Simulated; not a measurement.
# PrO2: density-of-states calculation

The run: density-of-states calculation of PrO2 (Fm-3m, 3 atoms in the cell). Method and program: DFT r2SCAN, scalar-relativistic, plane waves, PAW, no spin polarisation.

It belongs to a series of runs on one base structure; here: no spin, no U: the state that is screened. Figures and captions count atoms from 1; the log counts them from 0 in places.

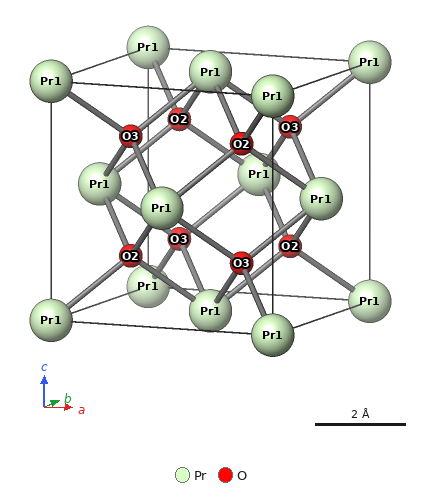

**Figure 1.** The input geometry (ball-and-stick view of the cell 4 times as large as that of the calculation, set on its symmetry axes, seen slightly off an axis; atoms are numbered from 1 in the order of the input).

## Input
```yaml
crystal:
  lattice:
    - [0.0, 2.7010010006, 2.7010010006]
    - [2.7010010006, 0.0, 2.7010010006]
    - [2.7010010006, 2.7010010006, 0.0]
  atoms:
    - { symbol: Pr, position: [0.0, 0.0, 0.0] }
    - { symbol: O, position: [0.25, 0.25, 0.25] }
    - { symbol: O, position: [0.75, 0.75, 0.75] }
basis:
  ecutwfc: 500
  ecutrho_ratio: 4
kpoints:
  mp_grid: { grid: [4, 4, 4] }
hamiltonian:
  xc: r2scan
scf:
  occupations: { method: gaussian, width: 0.05 }
  n_extra_bands: 20
output:
  forces: true
  stress: true
  eigenvalues: true
  populations: true
  hubbard: { sites: [{ species: Pr, l: f }] }
  dos: { projected: true, de: 0.02 }
  write_density: true
  write_potential: true
  elf: true
  volumetric_format: npy
```

Command:
```bash
dft run input.yaml --threads 4 --pin off --max-ram 6144MiB --backend cpu --events-out ev --progress --plain --runs-dir out
```

## The program's output
```
Pr: projections on atomic orbitals take those of the free atom [Kr 4d10] 4f3 5s2 5p6 5d0 6s2, of charge +0.00 (hamiltonian.pseudopotentials.projection_atoms); the dataset's partial waves leave at most 1.4e-3 of an orbital's norm unspanned inside its sphere
scf.n_extra_bands = 20 over 13 filled bands (N_el = 25.0): the run solves 33 bands
Engine: dft, x86_64-unknown-linux-gnu
Pseudopotentials: kind: paw
Pseudopotential: Pr, paw, valence charge 13, recommended cutoff 500 eV (meta_gga), Pr.paw
Pseudopotential: O, paw, valence charge 6, recommended cutoff 500 eV (meta_gga), O.paw
Functional definition: r2SCAN
  parameter k0 = 0.174
  parameter k1 = 0.065
  parameter a1 = 4.9479
  exchange = r2scan_x(k0 = k0, k1 = k1, a1 = a1)
  correlation = r2scan_c
Crystal: 3 atoms, lattice volume = 39.410 Å³
Basis set: ecut = 500 eV, 965 PW (Γ), exchange–correlation on 120×120×120 points (64 copies of the dense FFT grid, shifted against one another)
Bands: 33, of which v1, the nominal top of the filled ones, is band 13 counted from 1 (12 counted from 0)
Symmetry: 48 space group operations
Space group: Fm-3m (ITA 225), of the structure as read, at distance tolerance 3.4e-5 Å
k-points: 8 of 64
Non-local potential: Pr, projectors of the file, l = 0: 3, l = 1: 2, l = 2: 2, l = 3: 3
Non-local potential: O, projectors of the file, l = 0: 2, l = 1: 2, l = 2: 1
PAW form: soft (Blöchl's): semilocal exchange-correlation on the pseudo side does not see the compensation charge
PAW frozen core: Pr, regenerated for the run's functional (the file was generated under x = pbe(κ = 0.804, μ = 0.2195149727645171), c = pbe(β = 0.06672455060314922))
PAW frozen core: O, regenerated for the run's functional (the file was generated under x = pbe(κ = 0.804, μ = 0.2195149727645171), c = pbe(β = 0.06672455060314922))
PAW one-centre angular grid: Pr, 2702 points (default); XC on 160 Gauss nodes
PAW one-centre angular grid: O, 302 points (default); XC on 160 Gauss nodes
Initial density: superposition of atomic densities (chi_scale 0.1, normalization cell, long waves kept (reshape's long-wave potential 0.00 eV rms))
Initial wavefunctions: pseudopotential atomic-orbital guess
Functional: x = r2scan, c = r2scan; τ floored in thin density (d = 2e-4 eV/Å³)
SCF iter   1: F=—  HF=-8089.922250 eV  |F-HF|=—  |Δ(HF+E_count)|=         —  Δρ=6.20e-2  dr2=8.17e-1  dr2_τ=1.24e-1  ethr=3.10e-3  ⟨swp⟩=5.2  Hψ=1133  notcnv=0  defer=21
preconditioner: auto → Kerker (q_TF=auto, 2.529 Å⁻¹)  [metal: Δε(μ)=0.016 eV  Ē_g=20.497 eV  σ=0.050 eV  W_gap=0.18  n_scr=14 (ndim 8)  ℏωp=28.4 eV  f_vac=0.000  D(μ)=24.09/eV (n_scr^D=748)]
SCF iter   2: F=—  HF=-8090.018015 eV  |F-HF|=—  |Δ(HF+E_count)|=   9.58e-2  Δρ=3.55e-2  dr2=3.91e-1  dr2_τ=1.41e-2  ethr=3.10e-3  ⟨swp⟩=2.0  Hψ=404  notcnv=0  defer=87
SCF iter   3: F=—  HF=-8090.079701 eV  |F-HF|=—  |Δ(HF+E_count)|=   6.17e-2  Δρ=1.11e-2  dr2=5.46e-2  dr2_τ=5.35e-3  ethr=1.56e-3  ⟨swp⟩=2.0  Hψ=441  notcnv=0  defer=87
SCF iter   4: F=—  HF=-8090.093749 eV  |F-HF|=—  |Δ(HF+E_count)|=   1.40e-2  Δρ=4.61e-3  dr2=1.11e-2  dr2_τ=4.62e-4  ethr=2.18e-4  ⟨swp⟩=2.1  Hψ=352  notcnv=0  defer=87
SCF iter   5: F=—  HF=-8090.083622 eV  |F-HF|=—  |Δ(HF+E_count)|=   1.01e-2  Δρ=1.85e-3  dr2=1.05e-3  dr2_τ=2.53e-4  ethr=4.46e-5  ⟨swp⟩=2.0  Hψ=441  notcnv=0  defer=87
SCF iter   6: F=—  HF=-8090.083515 eV  |F-HF|=—  |Δ(HF+E_count)|=         —  Δρ=1.05e-2  dr2=6.73e-3  dr2_τ=1.49e-3  ethr=4.19e-6  ⟨swp⟩=2.0  Hψ=454  notcnv=0  defer=88
Mixer restart at iter 6: flushing history
SCF iter   7: F=—  HF=-8090.141358 eV  |F-HF|=—  |Δ(HF+E_count)|=   5.78e-2  Δρ=1.73e-3  dr2=3.09e-4  dr2_τ=2.41e-5  ethr=4.19e-6  ⟨swp⟩=2.0  Hψ=416  notcnv=0  defer=88
SCF iter   8: F=—  HF=-8090.141935 eV  |F-HF|=—  |Δ(HF+E_count)|=         —  Δρ=4.36e-4  dr2=6.97e-5  dr2_τ=5.76e-6  ethr=1.24e-6  ⟨swp⟩=2.0  Hψ=366  notcnv=0  defer=92
Mixer restart at iter 8: flushing history
SCF iter   9: F=—  HF=-8090.141910 eV  |F-HF|=—  |Δ(HF+E_count)|=   2.49e-5  Δρ=2.95e-4  dr2=2.05e-5  dr2_τ=4.29e-6  ethr=2.79e-7  ⟨swp⟩=2.4  Hψ=347  notcnv=0  defer=92
SCF iter  10: F=—  HF=-8090.141910 eV  |F-HF|=—  |Δ(HF+E_count)|=   2.34e-8  Δρ=9.36e-5  dr2=4.77e-6  dr2_τ=2.02e-7  ethr=8.20e-8  ⟨swp⟩=2.4  Hψ=347  notcnv=0  defer=92
SCF iter  11: F=—  HF=-8090.141909 eV  |F-HF|=—  |Δ(HF+E_count)|=   1.59e-6  Δρ=2.75e-5  dr2=4.63e-7  dr2_τ=1.60e-8  ethr=1.91e-8  ⟨swp⟩=1.9  Hψ=318  notcnv=0  defer=92
SCF iter  12: F=-8090.141909 eV  HF=-8090.141909 eV  |F-HF|=6.51e-9  |Δ(HF+E_count)|=   1.30e-9  Δρ=9.33e-6  dr2=4.67e-8  dr2_τ=2.08e-9  ethr=4.00e-10  ⟨swp⟩=11.0  Hψ=1857  notcnv=0
SCF 1 converged in 12 iterations: F = -8090.141909 eV  dr2 = 4.67e-8
  greatest PAW one-centre occupation: 0.962 electrons in one spin orbital (limit 2), on the Pr atom at site 0 (counted from 0), in its partial waves of l = 0
Symmetry: 8 space group operations
k-points: 18 of 64
SCF iter   1: F=-8089.947378 eV  HF=-8089.922289 eV  |F-HF|=2.51e-2  |Δ(HF+E_count)|=         —  Δρ=6.20e-2  dr2=8.16e-1  dr2_τ=1.24e-1  ethr=3.10e-3  ⟨swp⟩=5.3  Hψ=2570  notcnv=0  defer=32
SCF iter   2: F=-8090.019916 eV  HF=-8090.017991 eV  |F-HF|=1.92e-3  |Δ(HF+E_count)|=   9.57e-2  Δρ=3.55e-2  dr2=3.91e-1  dr2_τ=1.41e-2  ethr=3.10e-3  ⟨swp⟩=2.0  Hψ=909  notcnv=0  defer=193
SCF iter   3: F=-8090.059285 eV  HF=-8090.079696 eV  |F-HF|=2.04e-2  |Δ(HF+E_count)|=   6.17e-2  Δρ=1.12e-2  dr2=5.47e-2  dr2_τ=5.38e-3  ethr=1.57e-3  ⟨swp⟩=2.0  Hψ=995  notcnv=0  defer=193
SCF iter   4: F=-8090.066146 eV  HF=-8090.093787 eV  |F-HF|=2.76e-2  |Δ(HF+E_count)|=   1.41e-2  Δρ=4.61e-3  dr2=1.12e-2  dr2_τ=4.62e-4  ethr=2.19e-4  ⟨swp⟩=2.2  Hψ=815  notcnv=0  defer=193
SCF iter   5: F=-8090.069046 eV  HF=-8090.083623 eV  |F-HF|=1.46e-2  |Δ(HF+E_count)|=   1.02e-2  Δρ=1.86e-3  dr2=1.05e-3  dr2_τ=2.54e-4  ethr=4.47e-5  ⟨swp⟩=2.0  Hψ=995  notcnv=0  defer=193
SCF iter   6: F=-8090.187527 eV  HF=-8090.083515 eV  |F-HF|=1.04e-1  |Δ(HF+E_count)|=         —  Δρ=1.43e-2  dr2=1.21e-2  dr2_τ=2.70e-3  ethr=4.21e-6  ⟨swp⟩=2.0  Hψ=1021  notcnv=0  defer=195
Mixer restart at iter 6: flushing history
iteration 6: the lowest order of the open f orbitals that was found in this iteration's bands is taken; the next order that was found lies 13 meV over it there
SCF iter   7: F=-8090.188417 eV  HF=-8090.187573 eV  |F-HF|=8.44e-4  |Δ(HF+E_count)|=   1.04e-1  Δρ=2.30e-3  dr2=4.44e-4  dr2_τ=2.05e-5  ethr=4.21e-6  ⟨swp⟩=2.0  Hψ=984  notcnv=0  defer=201
SCF iter   8: F=-8090.188461 eV  HF=-8090.188477 eV  |F-HF|=1.62e-5  |Δ(HF+E_count)|=         —  Δρ=3.65e-4  dr2=3.08e-5  dr2_τ=2.25e-6  ethr=1.78e-6  ⟨swp⟩=2.1  Hψ=731  notcnv=0  defer=202
Mixer restart at iter 8: flushing history
SCF iter   9: F=-8090.188470 eV  HF=-8090.188471 eV  |F-HF|=1.24e-6  |Δ(HF+E_count)|=   5.48e-6  Δρ=1.71e-4  dr2=5.90e-6  dr2_τ=1.22e-6  ethr=1.23e-7  ⟨swp⟩=2.8  Hψ=838  notcnv=0  defer=202
SCF iter  10: F=-8090.188471 eV  HF=-8090.188473 eV  |F-HF|=2.01e-6  |Δ(HF+E_count)|=   1.39e-6  Δρ=7.62e-5  dr2=2.22e-6  dr2_τ=2.24e-7  ethr=2.36e-8  ⟨swp⟩=2.1  Hψ=787  notcnv=0  defer=202
SCF iter  11: F=-8090.188472 eV  HF=-8090.188472 eV  |F-HF|=6.41e-8  |Δ(HF+E_count)|=   8.89e-7  Δρ=1.61e-5  dr2=8.81e-8  dr2_τ=7.85e-9  ethr=8.88e-9  ⟨swp⟩=2.1  Hψ=826  notcnv=0  defer=202
SCF iter  12: F=-8090.188472 eV  HF=-8090.188472 eV  |F-HF|=2.29e-9  |Δ(HF+E_count)|=   4.40e-8  Δρ=5.27e-6  dr2=1.49e-8  dr2_τ=1.71e-9  ethr=3.52e-10  ⟨swp⟩=11.4  Hψ=4164  notcnv=0
SCF 2 converged in 12 iterations: F = -8090.188472 eV  dr2 = 1.49e-8
SCF converged after 12 iterations
Free energy (F): -8090.188472 eV
Harris-Foulkes:  -8090.188472 eV  (|F-HF|=2.29e-9)
Internal energy: -8090.176699 eV  (E = F + TS)
E sigma→0 (E₀):  -8090.182585 eV
Entropy (-TS):   -0.011773 eV (-3.924 meV/atom)
Fermi energy:    12.585195 eV
--- Per-component energies (eV) ---
  E_band       = 16.649759
  E_kinetic    = 715.780333
  E_local      = -1054.013275  (includes V_loc(G=0)·N_el)
  E_nonlocal   = 128.100275
  E_hartree    = 373.977400
  E_xc         = -375.736866
  E_vxc        = -501.809761  (∫ρ·V_xc dr)
  E_paw        = -5967.595820  (= ΣΔE_a)
  E_vpaw       = -47.909967  (= ΣTr[D̂ρ^β])
  E_aug_tail   = 0.002110  (compensation charges beyond the density's cutoff)
  E_vtau       = 28.543387  (kinetic-family band-sum trace: ∫τ·v_τ [+ j·A + Jᵃ·Aᵃ] dr)
  E_ewald      = -1910.733287
  E_core_change = 0.042431  (= ΣΔE_core)
  E_smearing   = -0.011773  (= −TS)
  E_closure    = -0.000000  (closes the sum)
  Σ components = -8090.188472   (vs F -8090.188472, Δ=0.00e0)
--- Forces (eV/Å), atoms counted from 1 ---
  atom   1  Pr     0.00000000     0.00000000    -0.00000000
  atom   2  O      0.00001045     0.00000000     0.00000000
  atom   3  O     -0.00001045    -0.00000000     0.00000000
  max |Σ_I F_I| component: 3.47e-18 eV/Å
--- Stress (GPa, compression-positive) ---
       -1.116933      -0.000000      -0.000000
        0.000000      -1.616053      -0.000059
       -0.000000      -0.000059      -1.616053
  P = ⅓ Tr σ = -1.4497 GPa (-14.497 kbar)
--- Band table (eV; the first three rows and the last of 18) ---
  k-point 0: bands = ["-24.0587", "-6.6536", "-5.6211", "-5.0950", "-5.0949", "-5.0518", "6.8664", "6.8718", "6.8718", "10.0995", "10.0995", "10.1953", "12.9507", "12.9750", "12.9750", "13.2825", "13.4285", "13.4286", "13.8193", "17.4392", "17.4465", "18.3121", "23.7241", "23.7571", "23.7571", "27.5608", "27.5608", "27.5857", "35.1527", "37.6257", "37.6469", "38.7479", "38.7589"]
  k-point 1: bands = ["-23.9696", "-7.9931", "-6.0590", "-5.2032", "-5.1753", "-3.5499", "7.3488", "7.3522", "8.1411", "9.7331", "9.9401", "9.9897", "12.8301", "12.9797", "13.0272", "13.0605", "13.1556", "13.3866", "13.5777", "17.9891", "17.9994", "19.4720", "22.6065", "23.1207", "23.1436", "26.0646", "29.2566", "29.2676", "34.5807", "34.5883", "37.0936", "38.1148", "38.1182"]
  k-point 2: bands = ["-23.8779", "-8.7701", "-6.4472", "-5.3067", "-5.2794", "-2.5367", "7.7730", "7.7745", "9.3439", "9.5066", "9.8923", "9.9201", "12.4856", "12.8077", "12.9219", "13.0448", "13.3195", "13.5138", "13.5617", "18.1205", "18.1324", "20.3525", "20.8172", "22.6265", "22.6498", "26.9768", "31.6687", "31.6840", "33.8984", "34.1085", "34.1103", "36.0998", "36.1098"]
  k-point 17: bands = ["-23.8170", "-8.2874", "-8.2874", "-5.6030", "-3.2308", "-3.2308", "7.7642", "8.3492", "9.6251", "9.6251", "9.9897", "10.1042", "12.5982", "12.5982", "12.9824", "13.0969", "13.0970", "13.4088", "13.6520", "17.5761", "18.9177", "20.4413", "20.4413", "21.9944", "25.7344", "28.5616", "28.5616", "29.6335", "32.0536", "32.0536", "33.9261", "37.0424", "37.1279"]
--- Löwdin populations: 3 sites ---
  site symbol       q [e]
     0     Pr     12.2734
     1      O      6.3315
     2      O      6.3315
  spilling = 0.002541 (of n_electrons = 25.000000)
--- Occupation matrices: 1 shell (Löwdin-built; ε = 2.00e-2, provisional) ---
  Pr0 f_4F: site group Oh (m-3m)
  Pr0 f_4F -      Tr n = 1.1220  λ = 0.051 0.063 0.063 0.083 0.210 0.326 0.326  [3× z(x2-y2) 0.31 (T2u 0.95) T2u(0.95) | x(x2-3y2) 0.62 (T1u 1.00) T1u(1.00) | xyz 1.00 (A2u 1.00) A2u(1.00) | 2× z3 0.46 (T1u 0.93) T1u(0.93)]
  Tr n, λ and their labels are of the run-group-symmetrised matrices; stabiliser: 32 of 96 elements of G0×{1,Θ} (closed), max defect 1.0e-4 at τ = 4.2e-3
```

## File populations.tsv
```
# site	symbol	l	j	q
# orbitals = lowdin
# n_electrons = 25.000000
# spilling = 0.002541
# projection_atom_Pr: [Kr 4d10] 4f3 5s2 5p6 5d0 6s2
0	Pr	0_5S	-	1.918291
0	Pr	0_6S	-	0.284058
0	Pr	1_5P	-	5.934925
0	Pr	2_5D	-	1.892055
0	Pr	3_4F	-	2.244090
1	O	0_2S	-	1.656856
1	O	1_2P	-	4.674676
2	O	0_2S	-	1.656856
2	O	1_2P	-	4.674676
```

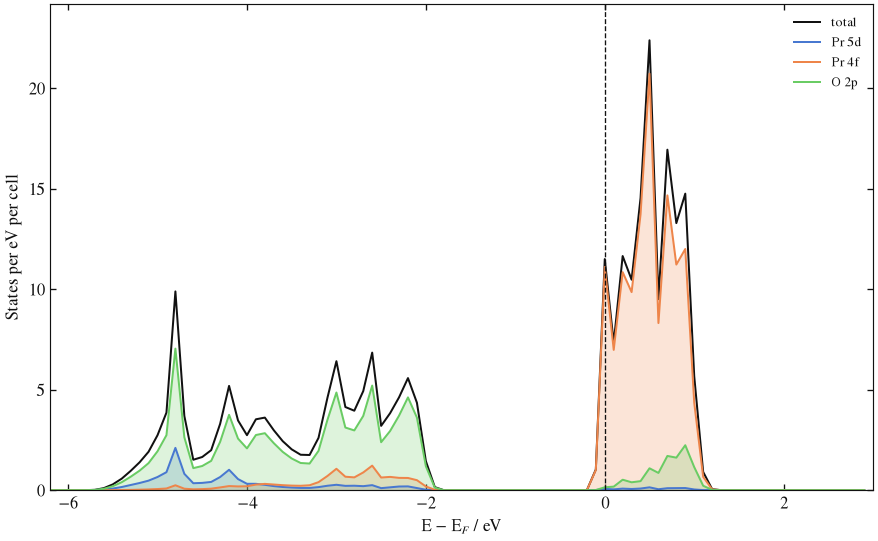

**Figure 2.** Density of states (projected on Löwdin-orthogonalised atomic shells), with energies from the Fermi level. There are states at the Fermi level: a metal at this level of theory.

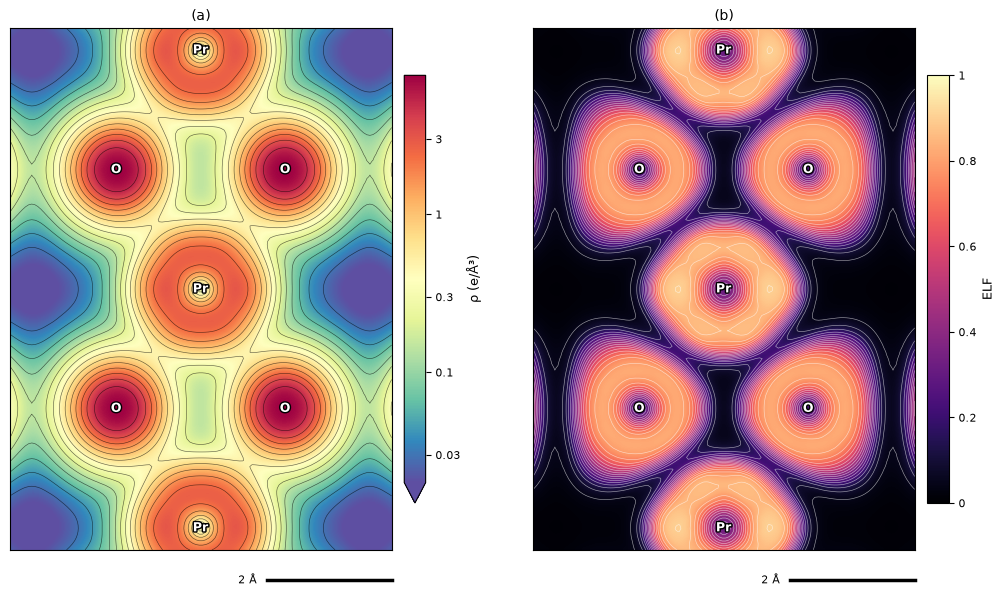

**Figure 3.** (a) valence electron density; (b) electron localisation function on the (110) plane of the conventional cell. The plane passes through Pr and O nuclei. Pr–O (2.34 Å): ρ is about 0.54 e/Å³ halfway, with its minimum of 0.48 e/Å³ about 1.3 Å from Pr; the ELF peaks at about 0.80 in the valence shell of O, 0.6 Å from its nucleus, and drops to about 0.20 between the two atoms; no shared pair; the contact is polar. Away from the nuclei the density in this plane falls to 0.02 e/Å³ at its lowest. The strong features right at Pr lie inside the PAW spheres (semicore, d or f shells) and say nothing about bonding. The fields are those of the smooth PAW valence density.

## Key numbers

- outcome: converged
- space group (tolerance 0.01 Å): Fm-3m (225)
- electrons treated: 25
- free energy: −8090.1885 eV
- Fermi energy: 12.585 eV
- gap on the k-point mesh: none (metallic)
- pressure: −1.45 GPa
- largest force (length of the vector): under 0.001 eV/Å
- hardware: 4 threads of Intel Xeon (Sapphire Rapids), 16 GiB of memory available, shared host
- wall time: 6.3 s (CPU time 19 s)
- peak memory: 0.48 GiB

Warnings of the run: the search outside the symmetry group is no proof of a minimum. The f shell of Pr is treated without spin polarisation, U or a localised state, so a metallic result may be an artefact of the set-up. The k-point mesh is coarse for a cell of this size, so the results may not be converged.
